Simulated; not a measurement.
# Band structure of 1T-PtSSe bilayer

1T-PtSSe bilayer, with a = 3.647 Å in the plane. These bands were taken from a PBE calculation by the program (a plane-wave cutoff of 420 eV and 18 × 18 × 1 k-points). Zero is the top of the valence band.

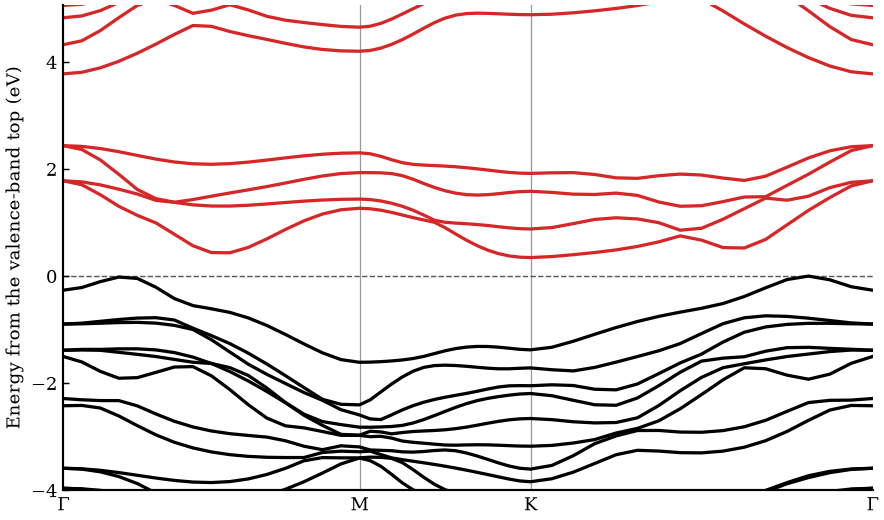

**Where on the path is the highest filled state?** Between Γ and K (about 19 % of the way from Γ).

**Where is the bottom of the conduction band?** At K.

**Is the gap on this path direct, and how large is it?** Indirect, 0.35 eV; the smallest vertical gap is 0.90 eV.

Spin–orbit coupling is left out.

Run time: 51 s on 4 threads of Intel Xeon at 2.50GHz (Skylake/Cascade Lake), shared host (SCF, bands and DOS, PBE-D3(BJ), PtSeS, 6 atoms, k-mesh 18×18×1, cutoff 420 eV).
